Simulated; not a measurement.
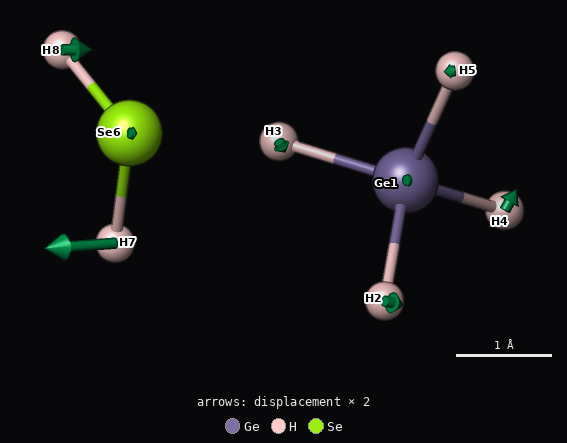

A relaxation of GeH6Se. The starting structure is drawn; green arrows show the displacements, magnified 2 times. The two geometries are superimposed by the best rigid fit.

The picture is a ball-and-stick view, seen at a tilt.

All numbers below come from an electronic-structure code, RKS PBE0-D4/def2-TZVP. Settings: force threshold 0.005 eV/Å; at most 200 steps.

Which element moves most?

Answer. Hydrogen: up to 0.44 Å, against 0.05 Å for selenium.

What happened in the run?

Answer. Over 14 accepted moves (15 points after the start) the energy falls by 0.37 kcal/mol. Largest force component: 0.52 eV/Å at the start, 0.002 eV/Å at the end. The line search rejected the trial step at point 4 of the run. The forces were under the threshold at step 8, but the run went on from there. The largest move after the best rigid fit is that of H7, 0.44 Å. Largest moves by element: H 0.44 Å, Se 0.05 Å, Ge 0.04 Å. Among the contacts that change: Se6–H7 1.484 → 1.467 Å, Ge1–H4 1.552 → 1.538 Å, Ge1–H2 1.548 → 1.534 Å. The run took 12 s on 4 threads of AMD EPYC 9R45 96-Core, with other jobs on the host.

Limits of the set-up: the start holds two separate molecules, 3.0 Å apart at their closest, whose relative position is a soft coordinate.
